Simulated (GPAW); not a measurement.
# Eigenchannels: C₂ in line between two Ta chains

The transmission of C₂ in line between two Ta chains is taken apart here into eigenchannels, independent ways through the junction (PBE in GPAW, DZP basis). They are numbered by size at each energy, so that one number can stand for different waves at different energies. The atoms stand where they were built, without relaxation. Spin–orbit coupling is left out. Both spins are treated alike.

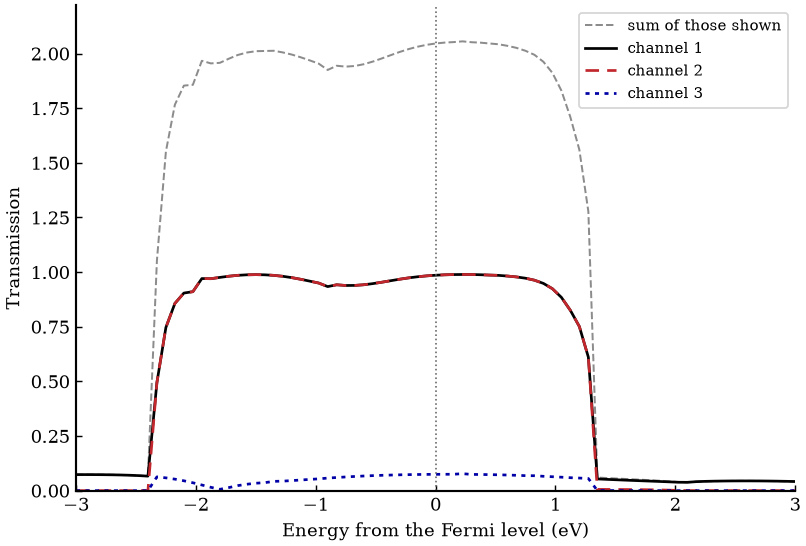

At the Fermi level channel 1, channel 2 and channel 3 pass 0.99, 0.99 and 0.07 of an electron wave for each spin. In this window channel 2 passes more than a tenth only between −2.33 and 1.27 eV. The leads are straight, evenly spaced chains, which a free chain of such atoms needn't be.

Unless a measurement is named, the values are calculated.

Cost of the run (GPAW, transmission, PBE, LCAO, Ta7C, 16 atoms, k-mesh 1×1×2, basis dzp, transverse mesh 1×1): 4.6 min of wall time on 2 threads of Arm Neoverse V1, shared host.
